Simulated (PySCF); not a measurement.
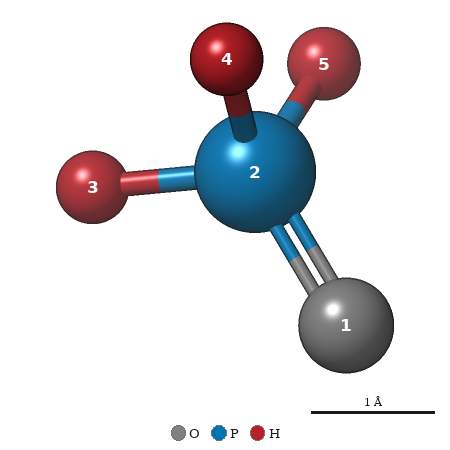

Orthographic view with a scale bar. The geometry was computed by an optimisation with PBE0-D3(BJ)/def2-SVP. No frequency run is at hand to confirm it as a minimum.

Give an XYZ file in the frame of the picture: x to the right, y up, z towards the viewer, origin at the mean of the atomic positions.

```xyz
5
H3OP
O    0.79  -1.34   0.33
P    0.05  -0.08   0.02
H   -1.28  -0.21  -0.49
H   -0.18   0.83   1.09
H    0.61   0.80  -0.95
```

The PBE0-D3(BJ)/def2-SVP geometry optimisation behind this (5 atoms in its input) needed 4.8 s of wall time on one thread of Arm Neoverse N1, with a peak memory of 0.24 GiB. The host was shared with other jobs.
